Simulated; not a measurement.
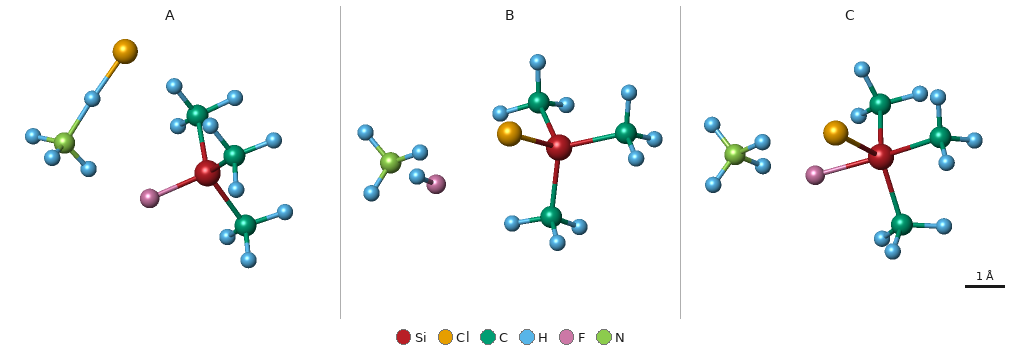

Three geometries of C3H13ClFNSi: a saddle point and the two relaxed ends that it joins, in shuffled order. The picture is a ball-and-stick view, seen at a tilt. Sticks join atoms that are closer than about 1.2 times the sum of their covalent radii (a little more with hydrogen).

Stationary points at PBE0-D4/def2-TZVP, single-point energies with CCSD(T)/CBS, B2PLYP, r2SCAN-D4, CCSD(T), BLYP-D4, wB97X-V (def2-TZVPP where no basis is named). The energies are electronic, without zero-point or thermal terms, and both ends are the relaxed geometries reached downhill from the saddle, with any fragments still in contact. CCSD(T)/CBS stands for a frozen-core estimate: MP2 correlation extrapolated from def2-TZVPP and def2-QZVPP, CCSD(T) minus MP2 from the smaller set.

### Which frame is the transition state, what reaction does it lead through, and what barrier is to be expected?

Frame C is the saddle point. Counted by bonded pieces, B holds C₃H₉ClSi + HF + NH₃ and A holds C₃H₉FSi + HCl + NH₃. From B over the saddle to A, bonds form: F–Si (3.87 → 1.80 → 1.64 Å), Cl–H (2.49 → 1.95 → 1.49 Å), H–N (1.58 → 1.07 → 1.02 Å). Bonds break: Cl–Si (2.11 → 2.45 → 4.22 Å), F–H (0.98 → 1.47 → 1.92 Å), H–N (1.02 → 1.07 → 1.36 Å). The saddle has one imaginary mode, 148i cm⁻¹. With CCSD(T)/CBS the barrier is 0.96 eV from B and 1.14 eV from A, and A lies 0.18 eV below B.

```
      level  barrier from B (eV)  barrier from A (eV)  A less B (eV)
CCSD(T)/CBS                 0.96                 1.14          −0.18
     B2PLYP                 1.02                 1.25          −0.23
  r2SCAN-D4                 0.84                 1.15          −0.30
    CCSD(T)                 1.02                 1.18          −0.15
    BLYP-D4                 0.94                 1.21          −0.26
    wB97X-V                 0.98                 1.17          −0.19
```

Against CCSD(T)/CBS, wB97X-V comes closest on the barrier from B (+0.02 eV) and r2SCAN-D4 misses most (−0.12 eV).

Time and hardware: 17 of the runs behind this (inputs of 20 atoms) took 3.7 s to 5.5 min of wall time each (median 8.5 s), on one NVIDIA H100 GPU, with 4 threads of AMD EPYC 7R13. Of these: BLYP-D4/def2-TZVPP (3 runs), 4.4 to 10 s each; r2SCAN-D4/def2-TZVPP (3 runs), 3.7 to 7.5 s each; wB97X-V/def2-TZVPP (3 runs), 6.5 to 11 s each; CCSD(T)/def2-TZVPP (3 runs), 32 to 39 s each; PBE0-D4/def2-TZVP vibrational analysis (2 runs), 2.3 to 5.5 min each. The times give a sense of scale, and aren't a controlled comparison. The hosts and some GPUs were shared with other jobs. The program was a development build.
